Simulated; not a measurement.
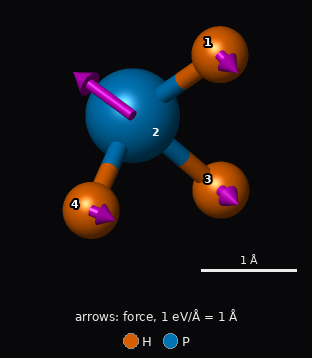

Starting geometry of PH$_{3}$ with the computed forces as purple arrows. A ball-and-stick model, seen from a free direction.

The calculation used RKS PBE0-D4/def2-TZVP. Set-up: force threshold 0.005 eV/Å; at most 200 steps.

Is this structure relaxed? If not, where do the atoms go?

It isn't relaxed: the largest force vector, on P2, is 0.88 eV/Å. The final displacements follow the starting forces only in part (cosine between the two patterns 0.78). After 2 geometry steps the energy has fallen by 3.65 kJ/mol. Largest force component: 0.76 eV/Å at the start, 0.0037 eV/Å at the end. P2 moves most after the best rigid fit: 0.058 Å. By element the largest moves are P 0.058 Å, H 0.043 Å. Near-neighbour distances that change, for instance: H1–P2 1.411 → 1.420 Å. Among the angles between lasting bonds that change: H1–P2–H3 97.6° → 93.1°. The run took of the order of 1.4 core-seconds on a shared host.
